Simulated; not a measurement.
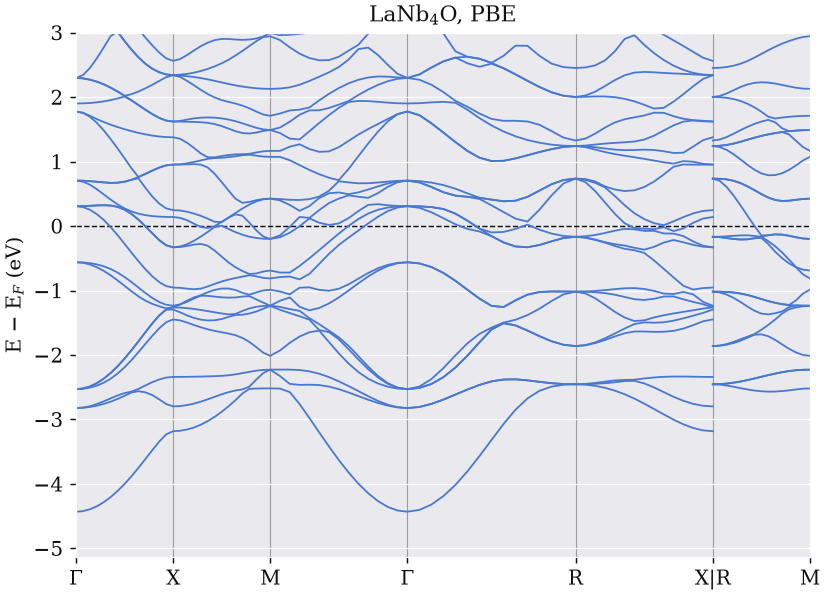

Band structure. Energies are counted from the Fermi level.

System: LaNb₄O, space group P-43m (No. 215), 6 atoms in the cell.

```
La Nb O
1.0
     5.09806    0.00000    0.00000
     0.00000    5.09806    0.00000
     0.00000    0.00000    5.09806
La Nb O
1 4 1
Cartesian
  2.5490 2.5490 2.5490
  1.1103 1.1103 1.1103
  1.1103 3.9878 3.9878
  3.9878 3.9878 1.1103
  3.9878 1.1103 3.9878
  0.0000 0.0000 0.0000
```

Level of theory: DFT PBE, scalar-relativistic, plane waves, PAW, no spin polarisation, 8×8×8 k mesh, 420 eV cutoff, Gaussian smearing of 0.1 eV.

> Is there a gap at the Fermi level?

A metal: bands cross the Fermi level along this path.

> Which levels at R lie nearest to the Fermi level?

At R the nearest levels lie 0.17 eV below and 0.74 eV above the Fermi level.

The structure is an invented one, so it need not be a known or stable phase. The electron count is odd and the run has no spin polarisation, so a magnetic state may lie lower.

The PBE single point behind this (6 atoms in its input) took 2.1 min of wall time on one thread of Arm Neoverse V2, with a peak memory of 0.6 GiB. The host was shared, so the time is rough. The program was a development build.
